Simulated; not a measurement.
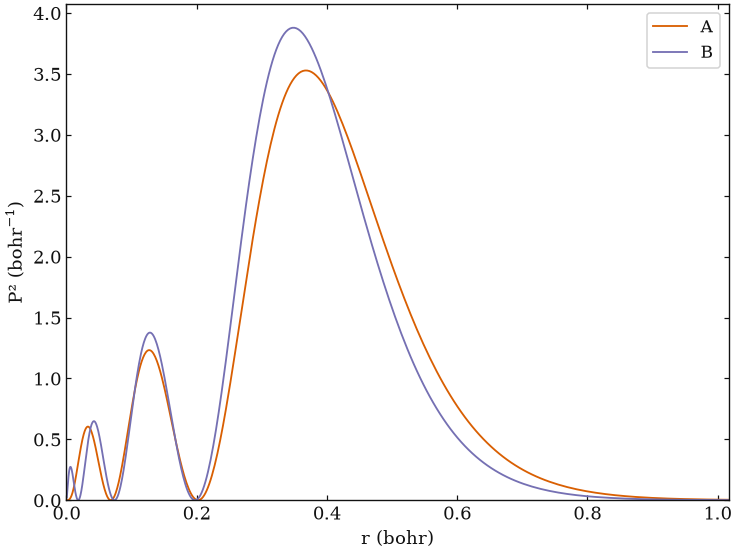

System: Po²⁴⁺ (Z = 84, 60 electrons), configuration [Kr] 4d10 4f14. Method: scalar-relativistic Kohn-Sham, PBE, spin-polarised, spherical densities, finite nucleus; computed with the in-house radial solver.

```
Z 84
configuration [Kr] 4d10 4f14 5s0 5p0
relativity scalar-relativistic
functional pbe,pbe
spin polarised
nucleus finite rms 5.5628 fm
c 137.035999084
```

The plot shows the radial probability densities P² of 4p and 4s.

**Which curve belongs to which orbital?**

A is 4p; B is 4s. 4s: outer maximum at 0.348 bohr, ⟨r⟩ = 0.368 bohr, 3 nodes, eigenvalue −1544 eV; 4p: outer maximum at 0.368 bohr, ⟨r⟩ = 0.391 bohr, 2 nodes, eigenvalue −1312 eV.

The run behind this took 0.23 s (wall time) on one thread (processor not recorded).
